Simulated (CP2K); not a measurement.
# Naphthalene: C 1s absorption

The C K edge of one free molecule of naphthalene (C₁₀H₈), computed by linear-response time-dependent DFT in CP2K (PBE with 45 % exact exchange, aug-cc-pVDZ basis) at a relaxed geometry; the core level is corrected by the GW2X method. Each line is drawn as a Gaussian of 0.5 eV full width. Dashed lines mark the ionisation thresholds.

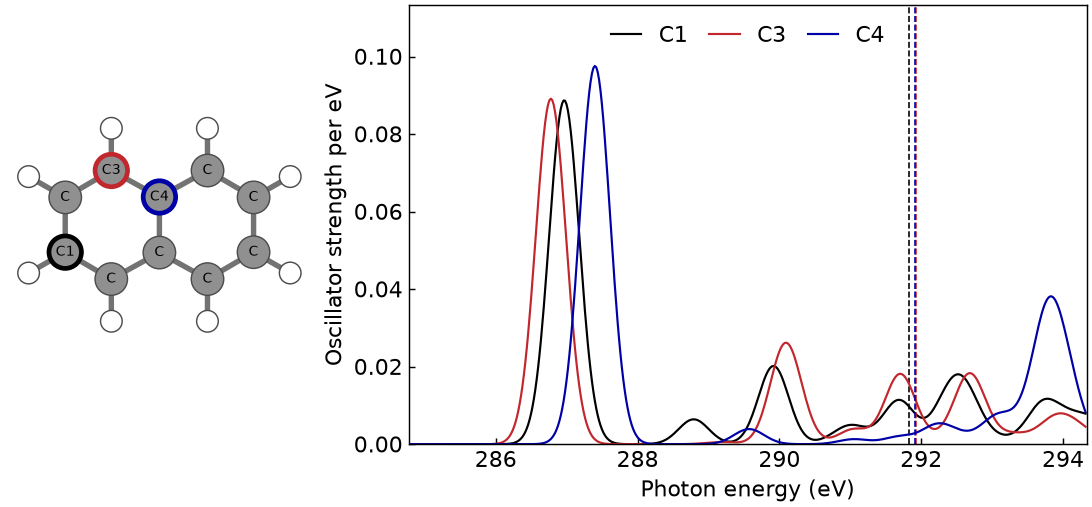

The first maxima lie at 286.8 eV for C3 (bonded to two C and H), 287.0 eV for C1 (bonded to two C and H) and 287.4 eV for C4 (bonded to three C). Their ionisation energies agree to within 0.2 eV. C1, C3 and C4 stand for several atoms each with the same bonds; the curves are for one atom. C 1s lines computed in this way lie anywhere from about right to 2.5 eV too high, depending on the molecule; vibrations are left out. Past the threshold the finite basis replaces the continuum by separate lines, which shouldn't be read one by one.

Run time: 2 min on 2 threads of Intel Xeon Platinum 8488C (Sapphire Rapids), shared host (CP2K, core-level spectrum, PBEh(45%), all-electron, C10H8, 18 atoms, basis aug-cc-pVDZ).
